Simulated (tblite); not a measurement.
**Run report: C$_{2}$H$_{14}$OSi$_{6}$, geometry relaxation (part 1 of 2)**

The run: geometry relaxation of C$_{2}$H$_{14}$OSi$_{6}$, SMILES C#C[SiH2][Si]([SiH3])([SiH3])[SiH2]O[SiH3]. Method and program: GFN2-xTB geometry optimisation, gas phase (tblite 0.8.0).

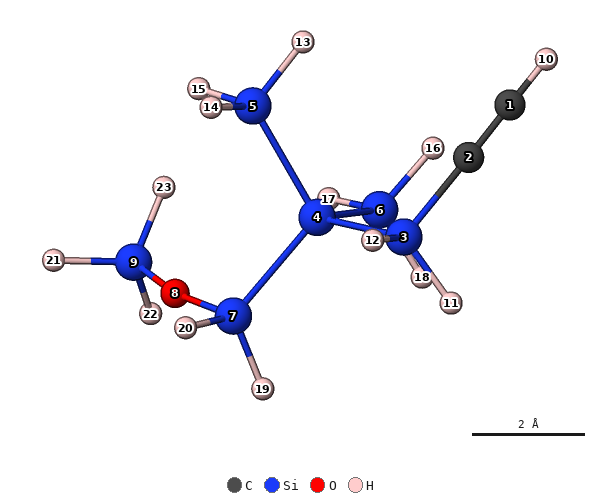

*The starting structure (ball-and-stick view, seen at a tilt; atoms are numbered from 1 in the order of the input).*

Bond lengths as drawn: C–C 1.20 Å, C–H 1.05 Å, C–Si 1.85 Å, H–Si 1.47 to 1.48 Å, O–Si 1.61 to 1.63 Å and Si–Si 2.33 to 2.35 Å.

**The input**
```
{"job": {"xc": "GFN2-xTB", "basis": "xTB", "kind": "relax"}, "charge": 0, "multiplicity": 1}
C      4.673300    -0.160700    -0.026600
C      3.700300    -0.609100     0.519700
Si     2.171800    -1.269500     1.323200
Si     0.316700    -0.231500     0.315400
Si     0.470100     2.094000     0.616400
Si     0.293000    -0.726400    -1.981800
Si    -1.644300    -1.022100     1.295800
O     -2.828100    -0.175900     0.562200
Si    -3.773300     0.649000    -0.452700
H      5.531100     0.226100    -0.498500
H      2.249100    -2.728800     1.157300
H      2.343300    -1.005000     2.759800
H      1.704300     2.646600     0.049300
H      0.459900     2.481400     2.031700
H     -0.637200     2.822000    -0.011500
H      1.493800    -0.245900    -2.672600
H     -0.854400    -0.127600    -2.672400
H      0.218900    -2.167900    -2.247500
H     -1.985500    -2.431800     1.063600
H     -1.858800    -0.744700     2.721200
H     -4.719300     1.403600     0.395000
H     -4.449200    -0.337000    -1.322900
H     -2.887800     1.536800    -1.227100
```

The first line tells a small driver script what to run in tblite; the rest is the geometry in Å.

Run on 1 CPU thread, shared host.

Launch command:
```bash
OMP_NUM_THREADS=1 python <driver script> task.json out
```

**Log**
```
step      E/eV     max force
  0    -703.44047    0.321
  1    -703.44365    0.227
  2    -703.44708    0.114
  3    -703.44726    0.063
  4    -703.44725    0.159
  5    -703.44742    0.025
  6    -703.44745    0.019
  7    -703.44752    0.019
  8    -703.44754    0.010
  9    -703.44755    0.008
 10    -703.44756    0.012
 11    -703.44757    0.007
 12    -703.44757    0.007
 13    -703.44758    0.009
 14    -703.44759    0.015
 15    -703.44760    0.016
 16    -703.44761    0.010
 17    -703.44762    0.007
 18    -703.44762    0.011
 19    -703.44763    0.017
 20    -703.44765    0.017
 21    -703.44766    0.010
 22    -703.44768    0.012
 23    -703.44769    0.014
 24    -703.44771    0.026
 25    -703.44776    0.036
 26    -703.44782    0.035
 27    -703.44789    0.020
 28    -703.44792    0.010
 29    -703.44794    0.012
 30    -703.44797    0.020
 31    -703.44801    0.026
 32    -703.44808    0.026
 33    -703.44816    0.026
 34    -703.44824    0.022
 35    -703.44830    0.029
 36    -703.44838    0.035
 37    -703.44846    0.029
 38    -703.44855    0.029
 39    -703.44864    0.043
 40    -703.44875    0.046
 41    -703.44884    0.034
 42    -703.44887    0.023
 43    -703.44892    0.012
 44    -703.44894    0.010
 45    -703.44895    0.009
 46    -703.44896    0.014
 47    -703.44899    0.019
 48    -703.44902    0.017
 49    -703.44904    0.011
 50    -703.44906    0.006
 51    -703.44907    0.006
 52    -703.44907    0.006
 53    -703.44908    0.007
 54    -703.44909    0.011
 55    -703.44911    0.012
 56    -703.44912    0.009
 57    -703.44913    0.008
 58    -703.44914    0.007
 59    -703.44915    0.009
 60    -703.44917    0.014
 61    -703.44919    0.016
 62    -703.44922    0.014
 63    -703.44924    0.010
 64    -703.44925    0.007
 65    -703.44926    0.006
 66    -703.44927    0.009
 67    -703.44929    0.015
 68    -703.44932    0.021
 69    -703.44937    0.023
 70    -703.44941    0.041
 71    -703.44946    0.019
 72    -703.44949    0.018
 73    -703.44953    0.014
 74    -703.44956    0.023
 75    -703.44963    0.038
 76    -703.44970    0.027
 77    -703.44978    0.024
 78    -703.44987    0.017
 79    -703.44990    0.022
 80    -703.44996    0.018
 81    -703.45000    0.019
 82    -703.45006    0.023
 83    -703.45013    0.030
 84    -703.45025    0.053
 85    -703.45034    0.046
 86    -703.45047    0.028
 87    -703.45054    0.015
 88    -703.45062    0.020
 89    -703.45067    0.028
 90    -703.45074    0.024
 91    -703.45079    0.017
 92    -703.45082    0.013
 93    -703.45087    0.018
 94    -703.45094    0.021
 95    -703.45102    0.018
 96    -703.45109    0.020
 97    -703.45114    0.020
 98    -703.45121    0.022
 99    -703.45139    0.035
100    -703.45165    0.049
101    -703.45195    0.049
102    -703.45216    0.030
103    -703.45226    0.047
104    -703.45238    0.042
105    -703.45252    0.029
106    -703.45274    0.022
107    -703.45291    0.028
108    -703.45298    0.020
109    -703.45304    0.016
110    -703.45312    0.016
111    -703.45320    0.018
112    -703.45327    0.021
113    -703.45331    0.011
114    -703.45334    0.011
115    -703.45336    0.013
116    -703.45340    0.015
117    -703.45343    0.013
118    -703.45345    0.009
119    -703.45346    0.008
120    -703.45347    0.008
121    -703.45348    0.008
122    -703.45349    0.007
123    -703.45350    0.005
124    -703.45351    0.005
125    -703.45351    0.006
126    -703.45352    0.006
127    -703.45352    0.006
128    -703.45353    0.005
129    -703.45353    0.005
130    -703.45354    0.004
```

**Trajectory as extended XYZ (Å, eV, eV/Å), 12 frames, from step=0 to step=130**
```
23
Properties=species:S:1:pos:R:3:forces:R:3 step=0 energy=-703.44047
C     4.6733   -0.1607   -0.0266    0.0000   0.0000   0.0000
C     3.7003   -0.6091    0.5197    0.0020  -0.0010  -0.0010
Si    2.1718   -1.2695    1.3232   -0.0010  -0.0030   0.0000
Si    0.3167   -0.2315    0.3154    0.0000   0.0040  -0.0010
Si    0.4701    2.0940    0.6164    0.0020   0.0010  -0.0010
Si    0.2930   -0.7264   -1.9818   -0.0030   0.0020  -0.0030
Si   -1.6443   -1.0221    1.2958   -0.0390   0.0130  -0.0070
O    -2.8281   -0.1759    0.5622   -0.0710   0.0490  -0.0620
Si   -3.7733    0.6490   -0.4527   -0.1170  -0.0250   0.0020
H     5.5311    0.2261   -0.4985    0.0010   0.0020   0.0000
H     2.2491   -2.7288    1.1573    0.0000  -0.0010   0.0010
H     2.3433   -1.0050    2.7598    0.0020   0.0000   0.0000
H     1.7043    2.6466    0.0493   -0.0030  -0.0010   0.0030
H     0.4599    2.4814    2.0317    0.0000   0.0000  -0.0020
H    -0.6372    2.8220   -0.0115    0.0040  -0.0010   0.0010
H     1.4938   -0.2459   -2.6726   -0.0030  -0.0020   0.0020
H    -0.8544   -0.1276   -2.6724    0.0030  -0.0010   0.0000
H     0.2189   -2.1679   -2.2475    0.0010   0.0020   0.0000
H    -1.9855   -2.4318    1.0636    0.0010   0.0180   0.0010
H    -1.8588   -0.7447    2.7212    0.0010  -0.0030  -0.0170
H    -4.7193    1.4036    0.3950    0.2000  -0.1680  -0.1860
H    -4.4492   -0.3370   -1.3229    0.1420   0.2130   0.1870
H    -2.8878    1.5368   -1.2271   -0.1210  -0.0980   0.0820
23
Properties=species:S:1:pos:R:3:forces:R:3 step=11 energy=-703.44757
C     4.6731   -0.1606   -0.0266   -0.0060  -0.0020   0.0030
C     3.7000   -0.6096    0.5192    0.0060   0.0020  -0.0040
Si    2.1712   -1.2698    1.3227    0.0000  -0.0010   0.0000
Si    0.3160   -0.2309    0.3152   -0.0040  -0.0010   0.0010
Si    0.4704    2.0940    0.6166    0.0010   0.0010   0.0010
Si    0.2924   -0.7261   -1.9818    0.0000   0.0000  -0.0010
Si   -1.6464   -1.0203    1.2945   -0.0030  -0.0010   0.0020
O    -2.8325   -0.1765    0.5647    0.0010   0.0040   0.0000
Si   -3.7706    0.6470   -0.4516   -0.0040  -0.0010   0.0000
H     5.5309    0.2266   -0.4982    0.0010   0.0020   0.0000
H     2.2487   -2.7291    1.1574   -0.0010  -0.0010   0.0000
H     2.3437   -1.0049    2.7591    0.0000   0.0010   0.0000
H     1.7045    2.6466    0.0500    0.0010   0.0000   0.0010
H     0.4600    2.4815    2.0317    0.0000   0.0000   0.0010
H    -0.6365    2.8220   -0.0116    0.0000   0.0010  -0.0010
H     1.4934   -0.2463   -2.6721    0.0000   0.0000   0.0000
H    -0.8543   -0.1275   -2.6731   -0.0010   0.0010  -0.0020
H     0.2188   -2.1676   -2.2474   -0.0010   0.0000   0.0000
H    -1.9876   -2.4291    1.0619    0.0000   0.0030  -0.0010
H    -1.8609   -0.7430    2.7191    0.0010   0.0000   0.0000
H    -4.7079    1.3918    0.3839    0.0010  -0.0010   0.0010
H    -4.4405   -0.3257   -1.3116    0.0060  -0.0040  -0.0010
H    -2.8983    1.5330   -1.2250    0.0020   0.0000  -0.0010
23
Properties=species:S:1:pos:R:3:forces:R:3 step=23 energy=-703.44769
C     4.6714   -0.1602   -0.0272    0.0110   0.0050  -0.0070
C     3.6982   -0.6121    0.5156   -0.0080  -0.0030   0.0040
Si    2.1695   -1.2710    1.3200    0.0020  -0.0020   0.0020
Si    0.3147   -0.2301    0.3154   -0.0070  -0.0020   0.0030
Si    0.4720    2.0940    0.6176   -0.0010   0.0060   0.0000
Si    0.2898   -0.7249   -1.9813   -0.0010  -0.0010  -0.0050
Si   -1.6469   -1.0181    1.2973    0.0020   0.0010   0.0000
O    -2.8299   -0.1666    0.5720    0.0010   0.0010   0.0030
Si   -3.7694    0.6452   -0.4523    0.0070   0.0010  -0.0010
H     5.5294    0.2291   -0.4966    0.0000   0.0000  -0.0010
H     2.2447   -2.7304    1.1567    0.0000  -0.0050  -0.0030
H     2.3447   -1.0048    2.7556    0.0000   0.0010   0.0060
H     1.7070    2.6466    0.0537    0.0060   0.0000  -0.0020
H     0.4598    2.4820    2.0323   -0.0010  -0.0010   0.0050
H    -0.6330    2.8233   -0.0124   -0.0020   0.0010  -0.0020
H     1.4920   -0.2466   -2.6702    0.0040   0.0020  -0.0020
H    -0.8547   -0.1267   -2.6765   -0.0030   0.0030   0.0010
H     0.2157   -2.1662   -2.2466   -0.0010  -0.0050   0.0010
H    -1.9916   -2.4251    1.0596    0.0000  -0.0010   0.0000
H    -1.8613   -0.7442    2.7223    0.0030  -0.0020   0.0020
H    -4.7101    1.3871    0.3816   -0.0080  -0.0020  -0.0090
H    -4.4253   -0.3368   -1.3126   -0.0040   0.0010   0.0020
H    -2.8991    1.5323   -1.2271   -0.0010   0.0020   0.0010
23
Properties=species:S:1:pos:R:3:forces:R:3 step=35 energy=-703.44830
C     4.6650   -0.1580   -0.0334    0.0130   0.0040  -0.0060
C     3.6943   -0.6210    0.5045   -0.0150   0.0000   0.0090
Si    2.1656   -1.2781    1.3111    0.0000   0.0030   0.0000
Si    0.3098   -0.2255    0.3174    0.0090  -0.0120   0.0120
Si    0.4802    2.0970    0.6229   -0.0040   0.0060   0.0010
Si    0.2789   -0.7196   -1.9798   -0.0020  -0.0020  -0.0050
Si   -1.6493   -1.0052    1.3118    0.0180   0.0170  -0.0150
O    -2.8198   -0.1070    0.6205   -0.0080  -0.0070   0.0040
Si   -3.7582    0.6354   -0.4575    0.0010  -0.0030   0.0060
H     5.5219    0.2393   -0.4986   -0.0030  -0.0060  -0.0020
H     2.2308   -2.7381    1.1468    0.0050   0.0020  -0.0050
H     2.3484   -1.0137    2.7464   -0.0010  -0.0030   0.0040
H     1.7247    2.6422    0.0729    0.0060  -0.0010  -0.0030
H     0.4547    2.4832    2.0378    0.0010  -0.0010   0.0080
H    -0.6131    2.8351   -0.0170   -0.0030   0.0010  -0.0050
H     1.4861   -0.2506   -2.6662    0.0040   0.0020  -0.0030
H    -0.8600   -0.1174   -2.6811   -0.0030   0.0050   0.0060
H     0.1961   -2.1608   -2.2435   -0.0010  -0.0070   0.0010
H    -2.0106   -2.4040    1.0495   -0.0100   0.0060  -0.0030
H    -1.8469   -0.7593    2.7440   -0.0060   0.0020  -0.0050
H    -4.7539    1.3571    0.3281   -0.0030   0.0050   0.0020
H    -4.3577   -0.3903   -1.3082    0.0080  -0.0020  -0.0080
H    -2.8996    1.5350   -1.2317   -0.0060  -0.0110   0.0080
23
Properties=species:S:1:pos:R:3:forces:R:3 step=47 energy=-703.44899
C     4.6614   -0.1580   -0.0385   -0.0070  -0.0040   0.0030
C     3.6920   -0.6191    0.5038    0.0060   0.0060  -0.0030
Si    2.1659   -1.2813    1.3099   -0.0190   0.0020   0.0010
Si    0.3110   -0.2220    0.3195    0.0080  -0.0040   0.0070
Si    0.4863    2.1004    0.6269    0.0030  -0.0010   0.0000
Si    0.2737   -0.7176   -1.9778    0.0010   0.0000   0.0010
Si   -1.6511   -0.9893    1.3154    0.0030  -0.0020   0.0020
O    -2.8265   -0.0695    0.6606    0.0030  -0.0010  -0.0010
Si   -3.7555    0.6242   -0.4575   -0.0030   0.0060  -0.0080
H     5.5160    0.2386   -0.5076    0.0080   0.0010  -0.0050
H     2.2317   -2.7398    1.1329    0.0030   0.0010  -0.0020
H     2.3495   -1.0283    2.7472   -0.0010  -0.0020   0.0010
H     1.7384    2.6381    0.0863    0.0020   0.0020   0.0000
H     0.4516    2.4835    2.0427    0.0010   0.0020   0.0000
H    -0.5982    2.8427   -0.0229   -0.0010   0.0000  -0.0020
H     1.4813   -0.2553   -2.6684    0.0000   0.0000  -0.0010
H    -0.8646   -0.1060   -2.6718   -0.0030   0.0010   0.0000
H     0.1809   -2.1585   -2.2416   -0.0010   0.0000   0.0010
H    -2.0305   -2.3795    1.0339   -0.0010  -0.0030   0.0000
H    -1.8365   -0.7625    2.7518   -0.0020   0.0010   0.0040
H    -4.7877    1.3350    0.2893   -0.0030  -0.0060   0.0030
H    -4.3009   -0.4301   -1.3099   -0.0010  -0.0020  -0.0010
H    -2.9007    1.5299   -1.2273    0.0050   0.0020   0.0010
```

Run time: the GFN2-xTB geometry optimisation behind this (23 atoms in its input) took 1.6 s on one thread of Arm Neoverse V2. The machine was shared with other jobs, which can slow a run.
